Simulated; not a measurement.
# The band structure of 1T-MgI₂ monolayer in an electric field

1T-MgI₂ monolayer, a = 4.132 Å in the plane. Calculated with the PBE functional (a plane-wave cutoff of 420 eV and 12 × 12 × 1 k-points). The field stands at right angles to the layer. Each panel has its zero at its own valence-band top.

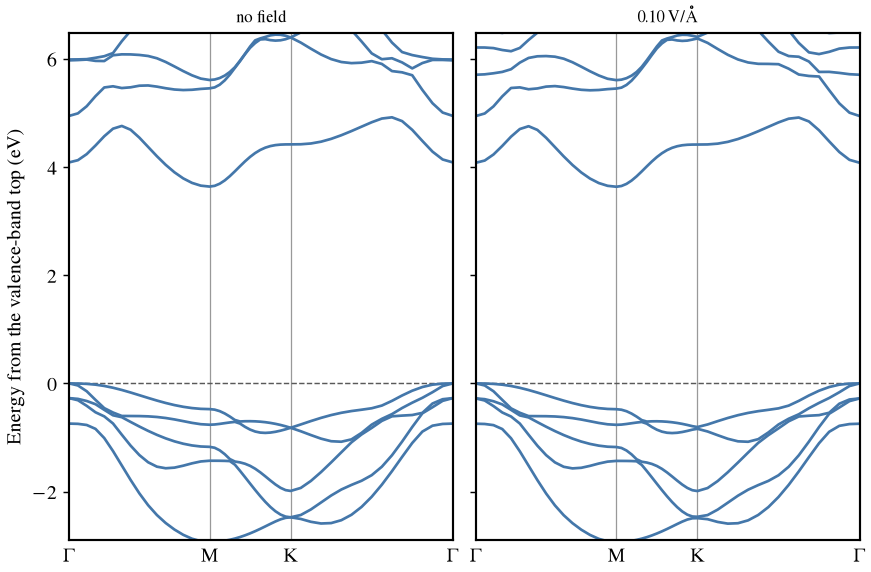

```
   field  gap on the path (eV)  smallest vertical gap (eV)  valence top  conduction bottom
no field                  3.64                        4.09            Γ                  M
0.10 V/Å                  3.64                        4.08            Γ                  M
```

The gap on this path changes by less than 0.01 eV. PBE as a rule gives too small a gap, so the measured one is probably larger. Spin–orbit coupling is left out.

What the underlying runs cost (PBE-D3(BJ), MgI2, 3 atoms, k-mesh 12×12×1, cutoff 420 eV), all on 2 threads of Arm Neoverse V2, shared host:

| run | wall time |
| --- | --- |
| SCF, bands and DOS | 17 s |
| SCF and bands | 16 s |
